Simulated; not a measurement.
Molecular dynamics of GaNH$_{5}$ClO (part 1 of 5)

The run: molecular dynamics of GaNH$_{5}$ClO. Method and program: RKS PBE0/def2-SVP.

It belongs to a series of runs on one base structure; here: dynamics from the highest image of the converged band. Figures and captions count atoms from 1; the log counts them from 0 in places.

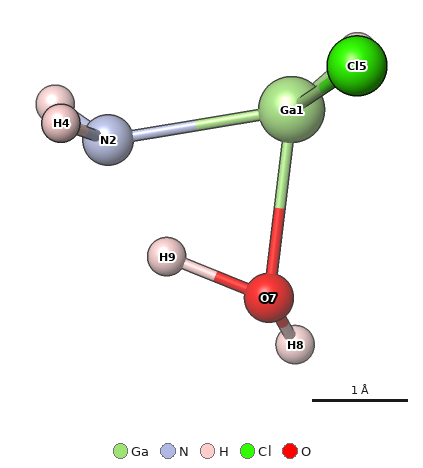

*The starting structure (ball-and-stick view, seen at a tilt; atoms are numbered from 1 in the order of the input). Sticks mark near contacts.*

Bond lengths as drawn: Cl–Ga 2.17 Å, Ga–H 1.56 Å, Ga–N 1.96 Å, Ga–O 2.00 Å, H–N 1.02 Å and H–O 0.96 to 1.16 Å.

**Input file**
```yaml
crystal:
  periodic: [false, false, false]
  atoms:
    - { symbol: Ga, position_ang: [0.02609, -0.204864, 0.096466] }
    - { symbol: "N", position_ang: [0.079885, -0.163258, 2.053857] }
    - { symbol: H, position_ang: [-0.758166, 0.116691, 2.559889] }
    - { symbol: H, position_ang: [0.880363, 0.299877, 2.481514] }
    - { symbol: Cl, position_ang: [1.867924, 0.581533, -0.729817] }
    - { symbol: H, position_ang: [-1.330547, -0.044275, -0.650639] }
    - { symbol: O, position_ang: [0.373639, -2.083472, 0.686798] }
    - { symbol: H, position_ang: [-0.265271, -2.787415, 0.529419] }
    - { symbol: H, position_ang: [0.234883, -1.481319, 1.669415] }
basis:
  gaussian: { orbitals: def2-SVP }
hamiltonian:
  xc: pbe0
md:
  timestep: 0.5
  n_steps: 200
  ensemble: nve
  temperature: 100.0
  initial_velocities: maxwell_boltzmann
  seed: 7676
```

Hardware: 2 threads of Arm Neoverse V1, 24 GiB of memory available, shared host.

Run as:
```bash
dft run input.yaml --threads 2 --pin off --max-ram 3072MiB --backend cpu --events-out ev --progress --plain --runs-dir out
```

**What the program printed**
```
Engine: dft, aarch64-unknown-linux-gnu
Functional definition: PBE0
  parameter a = 0.25
  parameter kappa = 0.804
  parameter beta = 0.06672455060314922
  exchange = (1 - a)*pbe_x(kappa = kappa, mu = beta*pi^2/3) + a*exact_x
  correlation = pbe_c(beta = beta)
1074 factors; integrals over basis functions are off by at most 4.7e-4 eV
mean field evaluation 1: about -68486.0538 eV, gradient 6.4e1 eV
mean field evaluation 2: about -68476.9358 eV, gradient 9.2e1 eV
mean field evaluation 4: about -68493.3224 eV, gradient 2.9e0 eV
mean field evaluation 8: about -68493.3518 eV, gradient 6.5e-2 eV
mean field -68493.35184373 eV, -2517.0842537958 hartree, gradient 3.5e-5 eV, S^2 0.000000; 0 other end points of the search recorded, 0 dependent functions left out
the calculation of the forces begins
reference -68493.35187252 eV, -2517.0842548538 hartree; 34, 34 occupied and 69, 69 virtual orbitals, 1074 factors
md step     0: t =     0.00 fs  T =   100.0 K  F+E_penalty+E_count = -68493.35184373 eV  E_kin = 0.090482 eV  conserved = -68493.26136173 eV  (26 SCF iters)
these checks for a lower state are left out or cut short: starts, cluster_reference, orbital_swaps, neighbouring_geometries, increment
1074 factors; integrals over basis functions are off by at most 4.7e-4 eV
mean field evaluation 16: about -68493.3362 eV, gradient 6.0e-1 eV
mean field -68493.35031396 eV, -2517.0841975776 hartree, gradient 1.7e-5 eV, S^2 0.000000; 0 other end points of the search recorded, 0 dependent functions left out
the calculation of the forces begins
reference -68493.35034273 eV, -2517.0841986352 hartree; 34, 34 occupied and 69, 69 virtual orbitals, 1074 factors
md step     1: t =     0.50 fs  T =    98.3 K  F+E_penalty+E_count = -68493.35031396 eV  E_kin = 0.088981 eV  conserved = -68493.26133296 eV  (24 SCF iters)
[... from here on the SCF iterations and repeated set-up lines of each step are left out, up to the last step ...]
md step     2: t =     1.00 fs  T =    94.0 K  F+E_penalty+E_count = -68493.34630247 eV  E_kin = 0.085037 eV  conserved = -68493.26126498 eV  (24 SCF iters)
md step     3: t =     1.50 fs  T =    88.1 K  F+E_penalty+E_count = -68493.34086716 eV  E_kin = 0.079679 eV  conserved = -68493.26118774 eV  (24 SCF iters)
md step     4: t =     2.00 fs  T =    81.9 K  F+E_penalty+E_count = -68493.33522007 eV  E_kin = 0.074090 eV  conserved = -68493.26112976 eV  (24 SCF iters)
md step     5: t =     2.50 fs  T =    76.4 K  F+E_penalty+E_count = -68493.33027696 eV  E_kin = 0.069169 eV  conserved = -68493.26110792 eV  (24 SCF iters)
md step     6: t =     3.00 fs  T =    72.1 K  F+E_penalty+E_count = -68493.32638751 eV  E_kin = 0.065265 eV  conserved = -68493.26112295 eV  (24 SCF iters)
md step     7: t =     3.50 fs  T =    68.7 K  F+E_penalty+E_count = -68493.32332427 eV  E_kin = 0.062165 eV  conserved = -68493.26115963 eV  (24 SCF iters)
md step     8: t =     4.00 fs  T =    65.6 K  F+E_penalty+E_count = -68493.32052435 eV  E_kin = 0.059332 eV  conserved = -68493.26119231 eV  (24 SCF iters)
md step     9: t =     4.50 fs  T =    62.2 K  F+E_penalty+E_count = -68493.31749238 eV  E_kin = 0.056297 eV  conserved = -68493.26119571 eV  (24 SCF iters)
md step    10: t =     5.00 fs  T =    58.6 K  F+E_penalty+E_count = -68493.31418982 eV  E_kin = 0.053031 eV  conserved = -68493.26115896 eV  (24 SCF iters)
md step    11: t =     5.50 fs  T =    55.4 K  F+E_penalty+E_count = -68493.31119319 eV  E_kin = 0.050097 eV  conserved = -68493.26109593 eV  (24 SCF iters)
md step    12: t =     6.00 fs  T =    53.5 K  F+E_penalty+E_count = -68493.30947136 eV  E_kin = 0.048429 eV  conserved = -68493.26104189 eV  (24 SCF iters)
md step    13: t =     6.50 fs  T =    53.9 K  F+E_penalty+E_count = -68493.30984424 eV  E_kin = 0.048811 eV  conserved = -68493.26103344 eV  (23 SCF iters)
md step    14: t =     7.00 fs  T =    56.7 K  F+E_penalty+E_count = -68493.31243037 eV  E_kin = 0.051347 eV  conserved = -68493.26108322 eV  (23 SCF iters)
md step    15: t =     7.50 fs  T =    61.1 K  F+E_penalty+E_count = -68493.31645846 eV  E_kin = 0.055289 eV  conserved = -68493.26116976 eV  (24 SCF iters)
md step    16: t =     8.00 fs  T =    65.6 K  F+E_penalty+E_count = -68493.32059221 eV  E_kin = 0.059341 eV  conserved = -68493.26125144 eV  (24 SCF iters)
md step    17: t =     8.50 fs  T =    68.8 K  F+E_penalty+E_count = -68493.32356245 eV  E_kin = 0.062270 eV  conserved = -68493.26129268 eV  (24 SCF iters)
md step    18: t =     9.00 fs  T =    70.1 K  F+E_penalty+E_count = -68493.32471617 eV  E_kin = 0.063434 eV  conserved = -68493.26128228 eV  (24 SCF iters)
md step    19: t =     9.50 fs  T =    69.6 K  F+E_penalty+E_count = -68493.32420003 eV  E_kin = 0.062966 eV  conserved = -68493.26123447 eV  (24 SCF iters)
md step    20: t =    10.00 fs  T =    68.1 K  F+E_penalty+E_count = -68493.32275197 eV  E_kin = 0.061575 eV  conserved = -68493.26117668 eV  (24 SCF iters)
md step    21: t =    10.50 fs  T =    66.5 K  F+E_penalty+E_count = -68493.32127376 eV  E_kin = 0.060138 eV  conserved = -68493.26113600 eV  (26 SCF iters)
md step    22: t =    11.00 fs  T =    65.5 K  F+E_penalty+E_count = -68493.32040421 eV  E_kin = 0.059276 eV  conserved = -68493.26112857 eV  (24 SCF iters)
md step    23: t =    11.50 fs  T =    65.3 K  F+E_penalty+E_count = -68493.32026498 eV  E_kin = 0.059111 eV  conserved = -68493.26115415 eV  (24 SCF iters)
md step    24: t =    12.00 fs  T =    65.5 K  F+E_penalty+E_count = -68493.32046552 eV  E_kin = 0.059269 eV  conserved = -68493.26119620 eV  (24 SCF iters)
md step    25: t =    12.50 fs  T =    65.4 K  F+E_penalty+E_count = -68493.32036643 eV  E_kin = 0.059139 eV  conserved = -68493.26122748 eV  (25 SCF iters)
md step    26: t =    13.00 fs  T =    64.4 K  F+E_penalty+E_count = -68493.31950874 eV  E_kin = 0.058288 eV  conserved = -68493.26122098 eV  (25 SCF iters)
md step    27: t =    13.50 fs  T =    62.8 K  F+E_penalty+E_count = -68493.31802638 eV  E_kin = 0.056861 eV  conserved = -68493.26116551 eV  (25 SCF iters)
md step    28: t =    14.00 fs  T =    61.6 K  F+E_penalty+E_count = -68493.31680602 eV  E_kin = 0.055729 eV  conserved = -68493.26107694 eV  (25 SCF iters)
md step    29: t =    14.50 fs  T =    62.2 K  F+E_penalty+E_count = -68493.31723300 eV  E_kin = 0.056239 eV  conserved = -68493.26099413 eV  (25 SCF iters)
md step    30: t =    15.00 fs  T =    65.9 K  F+E_penalty+E_count = -68493.32059181 eV  E_kin = 0.059634 eV  conserved = -68493.26095739 eV  (25 SCF iters)
md step    31: t =    15.50 fs  T =    73.5 K  F+E_penalty+E_count = -68493.32745550 eV  E_kin = 0.066473 eV  conserved = -68493.26098216 eV  (30 SCF iters)
md step    32: t =    16.00 fs  T =    84.5 K  F+E_penalty+E_count = -68493.33746258 eV  E_kin = 0.076416 eV  conserved = -68493.26104615 eV  (30 SCF iters)
md step    33: t =    16.50 fs  T =    97.8 K  F+E_penalty+E_count = -68493.34964113 eV  E_kin = 0.088532 eV  conserved = -68493.26110885 eV  (30 SCF iters)
md step    34: t =    17.00 fs  T =   112.6 K  F+E_penalty+E_count = -68493.36303325 eV  E_kin = 0.101896 eV  conserved = -68493.26113732 eV  (30 SCF iters)
md step    35: t =    17.50 fs  T =   128.3 K  F+E_penalty+E_count = -68493.37720785 eV  E_kin = 0.116082 eV  conserved = -68493.26112609 eV  (29 SCF iters)
md step    36: t =    18.00 fs  T =   145.1 K  F+E_penalty+E_count = -68493.39236458 eV  E_kin = 0.131268 eV  conserved = -68493.26109665 eV  (29 SCF iters)
md step    37: t =    18.50 fs  T =   163.5 K  F+E_penalty+E_count = -68493.40902018 eV  E_kin = 0.147936 eV  conserved = -68493.26108425 eV  (29 SCF iters)
md step    38: t =    19.00 fs  T =   183.9 K  F+E_penalty+E_count = -68493.42747463 eV  E_kin = 0.166353 eV  conserved = -68493.26112157 eV  (29 SCF iters)
md step    39: t =    19.50 fs  T =   205.7 K  F+E_penalty+E_count = -68493.44731171 eV  E_kin = 0.186086 eV  conserved = -68493.26122539 eV  (29 SCF iters)
md step    40: t =    20.00 fs  T =   227.4 K  F+E_penalty+E_count = -68493.46714835 eV  E_kin = 0.205761 eV  conserved = -68493.26138726 eV  (29 SCF iters)
md step    41: t =    20.50 fs  T =   246.7 K  F+E_penalty+E_count = -68493.48477876 eV  E_kin = 0.223210 eV  conserved = -68493.26156897 eV  (27 SCF iters)
md step    42: t =    21.00 fs  T =   260.9 K  F+E_penalty+E_count = -68493.49777323 eV  E_kin = 0.236067 eV  conserved = -68493.26170638 eV  (29 SCF iters)
md step    43: t =    21.50 fs  T =   268.3 K  F+E_penalty+E_count = -68493.50444946 eV  E_kin = 0.242721 eV  conserved = -68493.26172891 eV  (28 SCF iters)
md step    44: t =    22.00 fs  T =   268.9 K  F+E_penalty+E_count = -68493.50490004 eV  E_kin = 0.243303 eV  conserved = -68493.26159664 eV  (29 SCF iters)
md step    45: t =    22.50 fs  T =   265.4 K  F+E_penalty+E_count = -68493.50151804 eV  E_kin = 0.240178 eV  conserved = -68493.26134003 eV  (30 SCF iters)
md step    46: t =    23.00 fs  T =   262.4 K  F+E_penalty+E_count = -68493.49845643 eV  E_kin = 0.237387 eV  conserved = -68493.26106924 eV  (30 SCF iters)
md step    47: t =    23.50 fs  T =   264.2 K  F+E_penalty+E_count = -68493.49993709 eV  E_kin = 0.239012 eV  conserved = -68493.26092459 eV  (29 SCF iters)
md step    48: t =    24.00 fs  T =   273.2 K  F+E_penalty+E_count = -68493.50817882 eV  E_kin = 0.247194 eV  conserved = -68493.26098477 eV  (29 SCF iters)
md step    49: t =    24.50 fs  T =   288.5 K  F+E_penalty+E_count = -68493.52226218 eV  E_kin = 0.261053 eV  conserved = -68493.26120911 eV  (30 SCF iters)
md step    50: t =    25.00 fs  T =   306.5 K  F+E_penalty+E_count = -68493.53876352 eV  E_kin = 0.277299 eV  conserved = -68493.26146425 eV  (30 SCF iters)
md step    51: t =    25.50 fs  T =   322.9 K  F+E_penalty+E_count = -68493.55375529 eV  E_kin = 0.292140 eV  conserved = -68493.26161496 eV  (30 SCF iters)
md step    52: t =    26.00 fs  T =   335.2 K  F+E_penalty+E_count = -68493.56486279 eV  E_kin = 0.303264 eV  conserved = -68493.26159902 eV  (29 SCF iters)
md step    53: t =    26.50 fs  T =   343.5 K  F+E_penalty+E_count = -68493.57225454 eV  E_kin = 0.310813 eV  conserved = -68493.26144112 eV  (29 SCF iters)
md step    54: t =    27.00 fs  T =   350.5 K  F+E_penalty+E_count = -68493.57831608 eV  E_kin = 0.317098 eV  conserved = -68493.26121783 eV  (30 SCF iters)
md step    55: t =    27.50 fs  T =   359.7 K  F+E_penalty+E_count = -68493.58648860 eV  E_kin = 0.325473 eV  conserved = -68493.26101527 eV  (29 SCF iters)
md step    56: t =    28.00 fs  T =   374.7 K  F+E_penalty+E_count = -68493.59993351 eV  E_kin = 0.339037 eV  conserved = -68493.26089685 eV  (30 SCF iters)
md step    57: t =    28.50 fs  T =   397.4 K  F+E_penalty+E_count = -68493.62051006 eV  E_kin = 0.359617 eV  conserved = -68493.26089354 eV  (29 SCF iters)
md step    58: t =    29.00 fs  T =   428.0 K  F+E_penalty+E_count = -68493.64826579 eV  E_kin = 0.387262 eV  conserved = -68493.26100365 eV  (29 SCF iters)
md step    59: t =    29.50 fs  T =   464.5 K  F+E_penalty+E_count = -68493.68145404 eV  E_kin = 0.420255 eV  conserved = -68493.26119947 eV  (30 SCF iters)
md step    60: t =    30.00 fs  T =   503.5 K  F+E_penalty+E_count = -68493.71698028 eV  E_kin = 0.455544 eV  conserved = -68493.26143654 eV  (28 SCF iters)
md step    61: t =    30.50 fs  T =   540.9 K  F+E_penalty+E_count = -68493.75112493 eV  E_kin = 0.489461 eV  conserved = -68493.26166381 eV  (30 SCF iters)
md step    62: t =    31.00 fs  T =   573.1 K  F+E_penalty+E_count = -68493.78037443 eV  E_kin = 0.518543 eV  conserved = -68493.26183169 eV  (29 SCF iters)
md step    63: t =    31.50 fs  T =   597.2 K  F+E_penalty+E_count = -68493.80222488 eV  E_kin = 0.540329 eV  conserved = -68493.26189622 eV  (29 SCF iters)
md step    64: t =    32.00 fs  T =   612.3 K  F+E_penalty+E_count = -68493.81586670 eV  E_kin = 0.554039 eV  conserved = -68493.26182798 eV  (29 SCF iters)
md step    65: t =    32.50 fs  T =   620.0 K  F+E_penalty+E_count = -68493.82259082 eV  E_kin = 0.560955 eV  conserved = -68493.26163562 eV  (29 SCF iters)
md step    66: t =    33.00 fs  T =   623.5 K  F+E_penalty+E_count = -68493.82556885 eV  E_kin = 0.564177 eV  conserved = -68493.26139232 eV  (29 SCF iters)
md step    67: t =    33.50 fs  T =   627.1 K  F+E_penalty+E_count = -68493.82867050 eV  E_kin = 0.567449 eV  conserved = -68493.26122190 eV  (29 SCF iters)
md step    68: t =    34.00 fs  T =   633.7 K  F+E_penalty+E_count = -68493.83459065 eV  E_kin = 0.573368 eV  conserved = -68493.26122232 eV  (28 SCF iters)
md step    69: t =    34.50 fs  T =   643.3 K  F+E_penalty+E_count = -68493.84341683 eV  E_kin = 0.582035 eV  conserved = -68493.26138204 eV  (29 SCF iters)
md step    70: t =    35.00 fs  T =   653.4 K  F+E_penalty+E_count = -68493.85279055 eV  E_kin = 0.591203 eV  conserved = -68493.26158784 eV  (29 SCF iters)
md step    71: t =    35.50 fs  T =   660.8 K  F+E_penalty+E_count = -68493.85958054 eV  E_kin = 0.597869 eV  conserved = -68493.26171184 eV  (28 SCF iters)
md step    72: t =    36.00 fs  T =   663.2 K  F+E_penalty+E_count = -68493.86179566 eV  E_kin = 0.600098 eV  conserved = -68493.26169807 eV  (29 SCF iters)
md step    73: t =    36.50 fs  T =   660.8 K  F+E_penalty+E_count = -68493.85948877 eV  E_kin = 0.597916 eV  conserved = -68493.26157308 eV  (30 SCF iters)
md step    74: t =    37.00 fs  T =   655.4 K  F+E_penalty+E_count = -68493.85442609 eV  E_kin = 0.593023 eV  conserved = -68493.26140324 eV  (30 SCF iters)
md step    75: t =    37.50 fs  T =   649.7 K  F+E_penalty+E_count = -68493.84911733 eV  E_kin = 0.587870 eV  conserved = -68493.26124684 eV  (29 SCF iters)
md step    76: t =    38.00 fs  T =   646.3 K  F+E_penalty+E_count = -68493.84591342 eV  E_kin = 0.584779 eV  conserved = -68493.26113455 eV  (29 SCF iters)
md step    77: t =    38.50 fs  T =   647.0 K  F+E_penalty+E_count = -68493.84650028 eV  E_kin = 0.585425 eV  conserved = -68493.26107533 eV  (29 SCF iters)
md step    78: t =    39.00 fs  T =   652.8 K  F+E_penalty+E_count = -68493.85171448 eV  E_kin = 0.590638 eV  conserved = -68493.26107683 eV  (29 SCF iters)
md step    79: t =    39.50 fs  T =   663.4 K  F+E_penalty+E_count = -68493.86140645 eV  E_kin = 0.600249 eV  conserved = -68493.26115739 eV  (29 SCF iters)
md step    80: t =    40.00 fs  T =   677.3 K  F+E_penalty+E_count = -68493.87418573 eV  E_kin = 0.612850 eV  conserved = -68493.26133615 eV  (27 SCF iters)
md step    81: t =    40.50 fs  T =   691.4 K  F+E_penalty+E_count = -68493.88720651 eV  E_kin = 0.625606 eV  conserved = -68493.26160005 eV  (28 SCF iters)
md step    82: t =    41.00 fs  T =   701.3 K  F+E_penalty+E_count = -68493.89646437 eV  E_kin = 0.634591 eV  conserved = -68493.26187290 eV  (29 SCF iters)
md step    83: t =    41.50 fs  T =   702.9 K  F+E_penalty+E_count = -68493.89801445 eV  E_kin = 0.635989 eV  conserved = -68493.26202558 eV  (28 SCF iters)
md step    84: t =    42.00 fs  T =   694.0 K  F+E_penalty+E_count = -68493.88990759 eV  E_kin = 0.627962 eV  conserved = -68493.26194577 eV  (29 SCF iters)
md step    85: t =    42.50 fs  T =   676.5 K  F+E_penalty+E_count = -68493.87377259 eV  E_kin = 0.612135 eV  conserved = -68493.26163763 eV  (29 SCF iters)
md step    86: t =    43.00 fs  T =   655.8 K  F+E_penalty+E_count = -68493.85461332 eV  E_kin = 0.593350 eV  conserved = -68493.26126362 eV  (29 SCF iters)
md step    87: t =    43.50 fs  T =   638.0 K  F+E_penalty+E_count = -68493.83830114 eV  E_kin = 0.577247 eV  conserved = -68493.26105378 eV  (29 SCF iters)
md step    88: t =    44.00 fs  T =   626.7 K  F+E_penalty+E_count = -68493.82815539 eV  E_kin = 0.567026 eV  conserved = -68493.26112905 eV  (29 SCF iters)
md step    89: t =    44.50 fs  T =   620.8 K  F+E_penalty+E_count = -68493.82315130 eV  E_kin = 0.561743 eV  conserved = -68493.26140831 eV  (29 SCF iters)
md step    90: t =    45.00 fs  T =   616.0 K  F+E_penalty+E_count = -68493.81908429 eV  E_kin = 0.557392 eV  conserved = -68493.26169238 eV  (29 SCF iters)
md step    91: t =    45.50 fs  T =   607.5 K  F+E_penalty+E_count = -68493.81151809 eV  E_kin = 0.549696 eV  conserved = -68493.26182235 eV  (29 SCF iters)
md step    92: t =    46.00 fs  T =   592.9 K  F+E_penalty+E_count = -68493.79823892 eV  E_kin = 0.536481 eV  conserved = -68493.26175806 eV  (29 SCF iters)
md step    93: t =    46.50 fs  T =   573.0 K  F+E_penalty+E_count = -68493.77999122 eV  E_kin = 0.518441 eV  conserved = -68493.26154990 eV  (29 SCF iters)
md step    94: t =    47.00 fs  T =   551.0 K  F+E_penalty+E_count = -68493.75980556 eV  E_kin = 0.498528 eV  conserved = -68493.26127773 eV  (29 SCF iters)
md step    95: t =    47.50 fs  T =   531.3 K  F+E_penalty+E_count = -68493.74178550 eV  E_kin = 0.480769 eV  conserved = -68493.26101694 eV  (29 SCF iters)
md step    96: t =    48.00 fs  T =   518.4 K  F+E_penalty+E_count = -68493.72989432 eV  E_kin = 0.469059 eV  conserved = -68493.26083520 eV  (29 SCF iters)
md step    97: t =    48.50 fs  T =   515.1 K  F+E_penalty+E_count = -68493.72685917 eV  E_kin = 0.466068 eV  conserved = -68493.26079154 eV  (29 SCF iters)
md step    98: t =    49.00 fs  T =   522.0 K  F+E_penalty+E_count = -68493.73324963 eV  E_kin = 0.472330 eV  conserved = -68493.26091979 eV  (29 SCF iters)
md step    99: t =    49.50 fs  T =   536.9 K  F+E_penalty+E_count = -68493.74699028 eV  E_kin = 0.485787 eV  conserved = -68493.26120323 eV  (27 SCF iters)
md step   100: t =    50.00 fs  T =   554.9 K  F+E_penalty+E_count = -68493.76368215 eV  E_kin = 0.502122 eV  conserved = -68493.26155966 eV  (29 SCF iters)
md step   101: t =    50.50 fs  T =   570.4 K  F+E_penalty+E_count = -68493.77792136 eV  E_kin = 0.516065 eV  conserved = -68493.26185671 eV  (28 SCF iters)
md step   102: t =    51.00 fs  T =   578.5 K  F+E_penalty+E_count = -68493.78535407 eV  E_kin = 0.523395 eV  conserved = -68493.26195890 eV  (28 SCF iters)
md step   103: t =    51.50 fs  T =   577.9 K  F+E_penalty+E_count = -68493.78471385 eV  E_kin = 0.522915 eV  conserved = -68493.26179890 eV  (29 SCF iters)
md step   104: t =    52.00 fs  T =   571.7 K  F+E_penalty+E_count = -68493.77874452 eV  E_kin = 0.517300 eV  conserved = -68493.26144408 eV  (28 SCF iters)
md step   105: t =    52.50 fs  T =   565.8 K  F+E_penalty+E_count = -68493.77305937 eV  E_kin = 0.511963 eV  conserved = -68493.26109654 eV  (29 SCF iters)
md step   106: t =    53.00 fs  T =   565.9 K  F+E_penalty+E_count = -68493.77303731 eV  E_kin = 0.512058 eV  conserved = -68493.26097935 eV  (29 SCF iters)
md step   107: t =    53.50 fs  T =   573.9 K  F+E_penalty+E_count = -68493.78048845 eV  E_kin = 0.519317 eV  conserved = -68493.26117167 eV  (29 SCF iters)
md step   108: t =    54.00 fs  T =   586.8 K  F+E_penalty+E_count = -68493.79247755 eV  E_kin = 0.530931 eV  conserved = -68493.26154660 eV  (29 SCF iters)
md step   109: t =    54.50 fs  T =   598.3 K  F+E_penalty+E_count = -68493.80319110 eV  E_kin = 0.541314 eV  conserved = -68493.26187733 eV  (28 SCF iters)
md step   110: t =    55.00 fs  T =   602.7 K  F+E_penalty+E_count = -68493.80734254 eV  E_kin = 0.545346 eV  conserved = -68493.26199656 eV  (28 SCF iters)
md step   111: t =    55.50 fs  T =   597.8 K  F+E_penalty+E_count = -68493.80278226 eV  E_kin = 0.540910 eV  conserved = -68493.26187241 eV  (28 SCF iters)
```

The PBE0/def2-SVP dynamics run behind this (9 atoms in its input) took 11 min of wall time on 2 threads of Arm Neoverse V1. The machine was shared with other jobs. The program was a development build.
